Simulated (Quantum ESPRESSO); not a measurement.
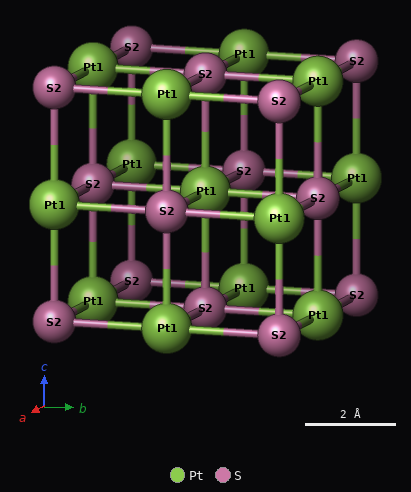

**Figure 1.** The input geometry (ball-and-stick view of the cell 4 times as large as that of the calculation, set on its symmetry axes, seen slightly off an axis; atoms are numbered from 1 in the order of the input). An atom can appear more than once, as a periodic image.

Run report: PtS, single-point calculation (part 1 of 2)

The run: single-point calculation of PtS (2 atoms in the cell). Method and program: Kohn-Sham DFT of a periodic cell, PBE, DFT+U, GBRV 1.5 PBE, spin-polarised (Quantum ESPRESSO 7.5).

The structure was built on a prototype by a generator; it need not be a known phase.

Input file:
```
&CONTROL
  calculation = 'scf'
  prefix = 'pwscf'
  outdir = './tmp'
  pseudo_dir = './pseudo'
  tprnfor = .true.
  disk_io = 'nowf'
/
&SYSTEM
  ibrav = 0
  nat = 2
  ntyp = 2
  ecutwfc = 45
  ecutrho = 360
  nbnd = 21
  occupations = 'smearing'
  smearing = 'gaussian'
  degauss = 0.00367493
  nspin = 2
  starting_magnetization(1) = 0.125
  starting_magnetization(2) = 0
  tot_magnetization = 2
  nosym = .true.
/
&ELECTRONS
  conv_thr = 5d-07
  electron_maxstep = 100
  mixing_beta = 0.7
  mixing_ndim = 20
  startingpot = 'file'
  mixing_fixed_ns = 8
/
ATOMIC_SPECIES
Pt   195.0840 pt_pbe_v1.4.uspp.F.UPF
S     32.0600 s_pbe_v1.4.uspp.F.UPF
CELL_PARAMETERS angstrom
   0.0000000000    2.6675501800    2.6675501800
   2.6675501800    0.0000000000    2.6675501800
   2.6675501800    2.6675501800    0.0000000000
ATOMIC_POSITIONS crystal
Pt     0.5000000000    0.5000000000    0.5000000000
S      0.0000000000    0.0000000000    0.0000000000
K_POINTS automatic
5 5 5 0 0 0
HUBBARD {ortho-atomic}
U Pt-5d 3.0
```

File start.in:
```
&CONTROL
  calculation = 'scf'
  prefix = 'pwscf'
  outdir = './tmp'
  pseudo_dir = './pseudo'
  disk_io = 'nowf'
/
&SYSTEM
  ibrav = 0
  nat = 2
  ntyp = 2
  ecutwfc = 45
  ecutrho = 360
  nbnd = 21
  occupations = 'smearing'
  smearing = 'gaussian'
  degauss = 0.00367493
  nspin = 2
  starting_magnetization(1) = 0.125
  starting_magnetization(2) = 0
  tot_magnetization = 2
  nosym = .true.
/
&ELECTRONS
  conv_thr = 5d-07
  electron_maxstep = 1
  mixing_beta = 0.7
  mixing_ndim = 20
  scf_must_converge = .false.
/
ATOMIC_SPECIES
Pt   195.0840 pt_pbe_v1.4.uspp.F.UPF
S     32.0600 s_pbe_v1.4.uspp.F.UPF
CELL_PARAMETERS angstrom
   0.0000000000    2.6675501800    2.6675501800
   2.6675501800    0.0000000000    2.6675501800
   2.6675501800    2.6675501800    0.0000000000
ATOMIC_POSITIONS crystal
Pt     0.5000000000    0.5000000000    0.5000000000
S      0.0000000000    0.0000000000    0.0000000000
K_POINTS automatic
5 5 5 0 0 0
HUBBARD {ortho-atomic}
U Pt-5d 3.0
```

Machine: 2 threads of Arm Neoverse V2, 24 GiB of memory available, shared host.

Run as:
```bash
OMP_NUM_THREADS=1 mpirun -n 2 pw.x -nk 2 -in start.in > start.out
cp occup.txt tmp/pwscf.save/occup.txt
OMP_NUM_THREADS=1 mpirun -n 2 pw.x -nk 2 -in pw.in > pw.out
```

What the program printed:
```
This program is part of the open-source Quantum ESPRESSO suite
     for quantum simulation of materials; please cite
         "P. Giannozzi et al., J. Phys.:Condens. Matter 21 395502 (2009);
         "P. Giannozzi et al., J. Phys.:Condens. Matter 29 465901 (2017);
         "P. Giannozzi et al., J. Chem. Phys. 152 154105 (2020);
          URL
     in publications or presentations arising from this work. More details at

     K-points division:     npool     =       2
     Subspace diagonalization in iterative solution of the eigenvalue problem:
     a serial algorithm will be used

     G-vector sticks info
     --------------------
     sticks:   dense  smooth     PW     G-vecs:    dense   smooth      PW
     Sum        1261     637    199                29603    10417    1837

     Using Slab Decomposition

     bravais-lattice index     =            0
     lattice parameter (alat)  =       7.1290  a.u.
     unit-cell volume          =     256.1913 (a.u.)^3
     number of atoms/cell      =            2
     number of atomic types    =            2
     number of electrons       =        22.00 (up:  12.00, down:  10.00)
     number of Kohn-Sham states=           21
     kinetic-energy cutoff     =      45.0000  Ry
     charge density cutoff     =     360.0000  Ry
     scf convergence threshold =      5.0E-07
     mixing beta               =       0.7000
     number of iterations used =           20  plain     mixing
     Exchange-correlation=  SLA  PW   PBX  PBC
                           (   1   4   3   4   0   0   0)
     Hubbard projectors: ortho-atomic
     Hubbard parameters of DFT+U (Dudarev formulation) in eV:
     U(Pt-5d) =  3.0000

     Internal variables: lda_plus_u =T, lda_plus_u_kind = 0

     Internal variables: orbital_resolved =F, hub_pot_fix =F, apply_U = F

     celldm(1)=   7.128965  celldm(2)=   0.000000  celldm(3)=   0.000000
     celldm(4)=   0.000000  celldm(5)=   0.000000  celldm(6)=   0.000000

     crystal axes: (cart. coord. in units of alat)
               a(1) = (   0.000000   0.707107   0.707107 )
               a(2) = (   0.707107   0.000000   0.707107 )
               a(3) = (   0.707107   0.707107   0.000000 )

     reciprocal axes: (cart. coord. in units 2 pi/alat)
               b(1) = ( -0.707107  0.707107  0.707107 )
               b(2) = (  0.707107 -0.707107  0.707107 )
               b(3) = (  0.707107  0.707107 -0.707107 )

     PseudoPot. # 1 for Pt read from file:
     pt_pbe_v1.4.uspp.F.UPF
     Pseudo is Ultrasoft + core correction, Zval = 16.0
     Generated by new atomic code, or converted to UPF format
     Using radial grid of  985 points,  6 beta functions with:
                l(1) =   0
                l(2) =   0
                l(3) =   1
                l(4) =   1
                l(5) =   2
                l(6) =   2
     Q(r) pseudized with  8 coefficients,  rinner =    1.300   1.300   1.300
                                                       1.300   1.300

     PseudoPot. # 2 for S  read from file:
     s_pbe_v1.4.uspp.F.UPF
     Pseudo is Ultrasoft + core correction, Zval =  6.0
     Generated by new atomic code, or converted to UPF format
     Using radial grid of  907 points,  6 beta functions with:
                l(1) =   0
                l(2) =   0
                l(3) =   1
                l(4) =   1
                l(5) =   2
                l(6) =   2
     Q(r) pseudized with  8 coefficients,  rinner =    1.300   1.300   1.300
                                                       1.300   1.300

     atomic species   valence    mass     pseudopotential
     Pt               16.00   195.08400     Pt( 1.00)
     S                 6.00    32.06000     S ( 1.00)

     Starting magnetic structure
     atomic species   magnetization
     Pt              0.125
     S               0.000

     No symmetry found

   Cartesian axes

     site n.     atom                  positions (alat units)
         1        Pt     tau(   1) = (   0.7071068   0.7071068   0.7071068  )
         2        S      tau(   2) = (   0.0000000   0.0000000   0.0000000  )

     number of k points=    63  Gaussian smearing, width (Ry)=  0.0037
                       cart. coord. in units 2pi/alat
        k(    1) = (   0.0000000   0.0000000   0.0000000), wk =   0.0080000
        k(    2) = (   0.1414214   0.1414214  -0.1414214), wk =   0.0160000
        k(    3) = (   0.2828427   0.2828427  -0.2828427), wk =   0.0160000
        k(    4) = (   0.1414214  -0.1414214   0.1414214), wk =   0.0160000
        k(    5) = (   0.2828427  -0.0000000   0.0000000), wk =   0.0160000
        k(    6) = (   0.4242641   0.1414214  -0.1414214), wk =   0.0160000
        k(    7) = (  -0.1414214  -0.4242641   0.4242641), wk =   0.0160000
        k(    8) = (   0.0000000  -0.2828427   0.2828427), wk =   0.0160000
        k(    9) = (   0.2828427  -0.2828427   0.2828427), wk =   0.0160000
        k(   10) = (   0.4242641  -0.1414214   0.1414214), wk =   0.0160000
        k(   11) = (   0.5656854  -0.0000000   0.0000000), wk =   0.0160000
        k(   12) = (   0.0000000  -0.5656854   0.5656854), wk =   0.0160000
        k(   13) = (   0.1414214  -0.4242641   0.4242641), wk =   0.0160000
        k(   14) = (  -0.1414214   0.1414214   0.1414214), wk =   0.0160000
        k(   15) = (  -0.0000000   0.2828427   0.0000000), wk =   0.0160000
        k(   16) = (   0.1414214   0.4242641  -0.1414214), wk =   0.0160000
        k(   17) = (  -0.4242641  -0.1414214   0.4242641), wk =   0.0160000
        k(   18) = (  -0.2828427   0.0000000   0.2828427), wk =   0.0160000
        k(   19) = (   0.0000000  -0.0000000   0.2828427), wk =   0.0160000
        k(   20) = (   0.1414214   0.1414214   0.1414214), wk =   0.0160000
        k(   21) = (   0.2828427   0.2828427   0.0000000), wk =   0.0160000
        k(   22) = (  -0.2828427  -0.2828427   0.5656854), wk =   0.0160000
        k(   23) = (  -0.1414214  -0.1414214   0.4242641), wk =   0.0160000
        k(   24) = (   0.1414214  -0.1414214   0.4242641), wk =   0.0160000
        k(   25) = (   0.2828427  -0.0000000   0.2828427), wk =   0.0160000
        k(   26) = (   0.4242641   0.1414214   0.1414214), wk =   0.0160000
        k(   27) = (  -0.1414214  -0.4242641   0.7071068), wk =   0.0160000
        k(   28) = (   0.0000000  -0.2828427   0.5656854), wk =   0.0160000
        k(   29) = (  -0.4242641   0.4242641  -0.1414214), wk =   0.0160000
        k(   30) = (  -0.2828427   0.5656854  -0.2828427), wk =   0.0160000
        k(   31) = (  -0.1414214   0.7071068  -0.4242641), wk =   0.0160000
        k(   32) = (  -0.7071068   0.1414214   0.1414214), wk =   0.0160000
        k(   33) = (  -0.5656854   0.2828427  -0.0000000), wk =   0.0160000
        k(   34) = (  -0.2828427   0.2828427   0.0000000), wk =   0.0160000
        k(   35) = (  -0.1414214   0.4242641  -0.1414214), wk =   0.0160000
        k(   36) = (   0.0000000   0.5656854  -0.2828427), wk =   0.0160000
        k(   37) = (  -0.5656854  -0.0000000   0.2828427), wk =   0.0160000
        k(   38) = (  -0.4242641   0.1414214   0.1414214), wk =   0.0160000
        k(   39) = (  -0.2828427   0.2828427   0.2828427), wk =   0.0160000
        k(   40) = (  -0.1414214   0.4242641   0.1414214), wk =   0.0160000
        k(   41) = (  -0.0000000   0.5656854   0.0000000), wk =   0.0160000
        k(   42) = (  -0.5656854   0.0000000   0.5656854), wk =   0.0160000
        k(   43) = (  -0.4242641   0.1414214   0.4242641), wk =   0.0160000
        k(   44) = (  -0.1414214   0.1414214   0.4242641), wk =   0.0160000
        k(   45) = (   0.0000000   0.2828427   0.2828427), wk =   0.0160000
        k(   46) = (   0.1414214   0.4242641   0.1414214), wk =   0.0160000
        k(   47) = (  -0.4242641  -0.1414214   0.7071068), wk =   0.0160000
        k(   48) = (  -0.2828427   0.0000000   0.5656854), wk =   0.0160000
        k(   49) = (   0.0000000  -0.0000000   0.5656854), wk =   0.0160000
        k(   50) = (   0.1414214   0.1414214   0.4242641), wk =   0.0160000
        k(   51) = (   0.2828427   0.2828427   0.2828427), wk =   0.0160000
        k(   52) = (  -0.2828427  -0.2828427   0.8485281), wk =   0.0160000
        k(   53) = (  -0.1414214  -0.1414214   0.7071068), wk =   0.0160000
        k(   54) = (  -0.5656854   0.5656854  -0.0000000), wk =   0.0160000
        k(   55) = (  -0.4242641   0.7071068  -0.1414214), wk =   0.0160000
        k(   56) = (  -0.2828427   0.8485281  -0.2828427), wk =   0.0160000
        k(   57) = (  -0.8485281   0.2828427   0.2828427), wk =   0.0160000
        k(   58) = (  -0.7071068   0.4242641   0.1414214), wk =   0.0160000
        k(   59) = (  -0.4242641   0.4242641   0.1414214), wk =   0.0160000
        k(   60) = (  -0.2828427   0.5656854   0.0000000), wk =   0.0160000
        k(   61) = (  -0.1414214   0.7071068  -0.1414214), wk =   0.0160000
        k(   62) = (  -0.7071068   0.1414214   0.4242641), wk =   0.0160000
        k(   63) = (  -0.5656854   0.2828427   0.2828427), wk =   0.0160000

     Dense  grid:    29603 G-vectors     FFT dimensions: (  45,  45,  45)

     Smooth grid:    10417 G-vectors     FFT dimensions: (  32,  32,  32)

     Check: negative core charge=   -0.000001
     Generating pointlists ...
     new r_m :   0.2917 (alat units)  2.0794 (a.u.) for type    1
     new r_m :   0.2917 (alat units)  2.0794 (a.u.) for type    2

     The initial density is read from file :
     ./tmp/pwscf.save/charge-density

     negative rho (up, down):  8.808E-02 7.908E-02
     Number of Hubbard iterations with fixed ns =  8

     STARTING HUBBARD OCCUPATIONS:

     =================== HUBBARD OCCUPATIONS ===================
     ------------------------ ATOM    1 ------------------------
     Tr[ns(  1)] (up, down, total) =   5.00000  3.00000  8.00000
     Atomic magnetic moment for atom   1 =   2.00000
     SPIN  1
     eigenvalues:
       1.000  1.000  1.000  1.000  1.000
     eigenvectors (columns):
       1.000  0.000  0.000  0.000  0.000
       0.000  1.000  0.000  0.000  0.000
       0.000  0.000  1.000  0.000  0.000
       0.000  0.000  0.000  1.000  0.000
       0.000  0.000  0.000  0.000  1.000
     occupation matrix ns (before diag.):
       1.000  0.000  0.000  0.000  0.000
       0.000  1.000  0.000  0.000  0.000
       0.000  0.000  1.000  0.000  0.000
       0.000  0.000  0.000  1.000  0.000
       0.000  0.000  0.000  0.000  1.000
     SPIN  2
     eigenvalues:
      -0.000  0.000  1.000  1.000  1.000
     eigenvectors (columns):
      -0.093 -0.573  0.473  0.078  0.658
      -0.448  0.221  0.633 -0.530 -0.262
      -0.594  0.543 -0.084  0.431  0.399
      -0.657 -0.539 -0.466 -0.122 -0.212
      -0.075 -0.192  0.389  0.716 -0.542
     occupation matrix ns (before diag.):
       0.663  0.085  0.256 -0.370 -0.117
       0.085  0.751 -0.386 -0.175  0.009
       0.256 -0.386  0.352 -0.098  0.060
      -0.370 -0.175 -0.098  0.277 -0.153
      -0.117  0.009  0.060 -0.153  0.957

     Number of occupied Hubbard levels =    8.0000

     Atomic wfc used for Hubbard projectors are orthogonalized

     Starting wfcs are   16 randomized atomic wfcs +    5 random wfcs

     Self-consistent Calculation

     iteration #  1     ecut=    45.00 Ry     beta= 0.70
     Davidson diagonalization with overlap
     c_bands:  1 eigenvalues not converged
     c_bands:  1 eigenvalues not converged
     ethr =  1.00E-05,  avg # of iterations = 16.6

     =================== HUBBARD OCCUPATIONS ===================
     ------------------------ ATOM    1 ------------------------
     Tr[ns(  1)] (up, down, total) =   4.90520  4.88002  9.78522
     Atomic magnetic moment for atom   1 =   0.02519
     SPIN  1
     eigenvalues:
       0.981  0.981  0.981  0.982  0.982
     eigenvectors (columns):
      -0.000  0.000  0.000 -1.000 -0.000
      -0.629  0.427 -0.650  0.000 -0.000
      -0.346  0.595  0.726  0.000 -0.000
      -0.000  0.000  0.000 -0.000  1.000
       0.696  0.681 -0.226 -0.000  0.000
     occupation matrix ns (before diag.):
       0.982 -0.000 -0.000 -0.000  0.000
      -0.000  0.981 -0.000 -0.000  0.000
      -0.000 -0.000  0.981 -0.000  0.000
      -0.000 -0.000 -0.000  0.982  0.000
       0.000  0.000  0.000  0.000  0.981
     SPIN  2
     eigenvalues:
       0.967  0.973  0.978  0.981  0.981
     eigenvectors (columns):
       0.515 -0.719  0.463  0.060 -0.003
       0.054  0.280  0.435 -0.433  0.736
      -0.026  0.461  0.718  0.196 -0.483
       0.849  0.437 -0.280  0.100 -0.005
       0.100 -0.035 -0.056 -0.872 -0.475
     occupation matrix ns (before diag.):
       0.973  0.001  0.002 -0.003 -0.001
       0.001  0.980 -0.002 -0.001  0.000
       0.002 -0.002  0.978 -0.001  0.000
      -0.003 -0.001 -0.001  0.969 -0.001
      -0.001  0.000  0.000 -0.001  0.981

     Number of occupied Hubbard levels =    9.7852

     RESET ns to initial values (iter <= mixing_fixed_ns)

     negative rho (up, down):  9.542E-02 9.246E-02

     total energy              =    -231.13957596 Ry
     estimated scf accuracy    <       6.46363332 Ry

     total magnetization       =     2.00 Bohr mag/cell
     absolute magnetization    =     2.00 Bohr mag/cell

     iteration #  2     ecut=    45.00 Ry     beta= 0.70
     Davidson diagonalization with overlap
     ethr =  1.00E-02,  avg # of iterations =  3.1

     RESET ns to initial values (iter <= mixing_fixed_ns)

     negative rho (up, down):  8.849E-02 8.525E-02

     total energy              =    -230.87376170 Ry
     estimated scf accuracy    <      16.98680770 Ry

     total magnetization       =     2.00 Bohr mag/cell
     absolute magnetization    =     2.01 Bohr mag/cell

     iteration #  3     ecut=    45.00 Ry     beta= 0.70
     Davidson diagonalization with overlap
     ethr =  1.00E-02,  avg # of iterations =  2.2

     RESET ns to initial values (iter <= mixing_fixed_ns)

     negative rho (up, down):  9.055E-02 8.626E-02

     total energy              =    -234.49314451 Ry
     estimated scf accuracy    <       0.17035673 Ry

     total magnetization       =     2.00 Bohr mag/cell
     absolute magnetization    =     2.01 Bohr mag/cell
```

Run time: the PBE+U single point behind this (2 atoms in its input) took 4 min on 2 MPI ranks of Arm Neoverse V2. The machine was shared, so the time is rough.
